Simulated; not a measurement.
# Electron bands of MoGe₂N₄ monolayer in an electric field

MoGe₂N₄ monolayer, with a = 2.997 Å in the plane. Calculated with the PBE functional (a plane-wave cutoff of 420 eV and 18 × 18 × 1 k-points). The field stands at right angles to the layer. Each panel has its zero at its own valence-band top.

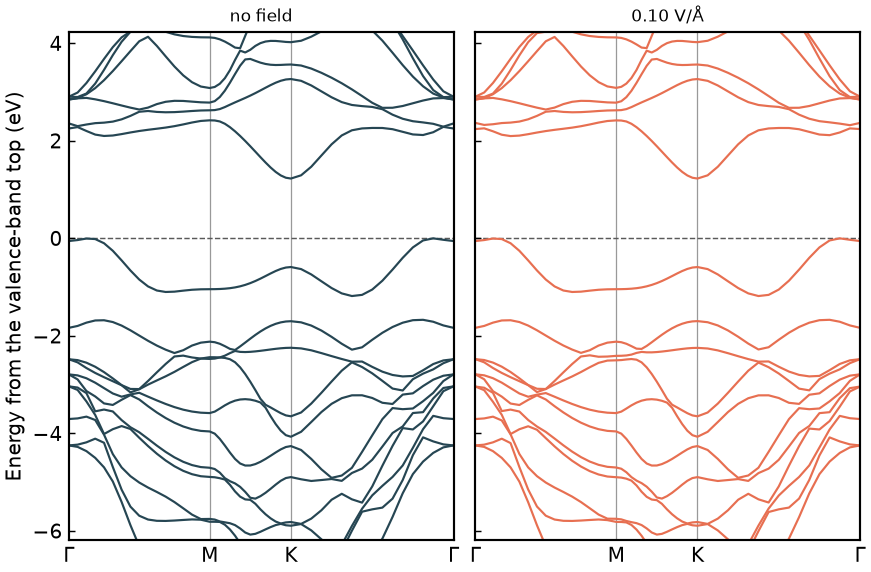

| field | gap on the path (eV) | smallest vertical gap (eV) | valence top | conduction bottom |
| --- | --- | --- | --- | --- |
| no field | 1.23 | 1.81 | between Γ and K (about 12 % of the way from Γ) | K |
| 0.10 V/Å | 1.23 | 1.81 | between Γ and K (about 12 % of the way from Γ) | K |

The gap on this path changes by less than 0.01 eV. Gaps from PBE tend to fall short of measured ones, often by a third or more. Spin–orbit coupling isn't included.

Wall times of the underlying runs (PBE-D3(BJ), Ge2MoN4, 7 atoms, k-mesh 18×18×1, cutoff 420 eV), all on 2 threads of Arm Neoverse V2, shared host:

| run | wall time |
| --- | --- |
| SCF, bands and DOS | 28 s |
| SCF and bands | 29 s |
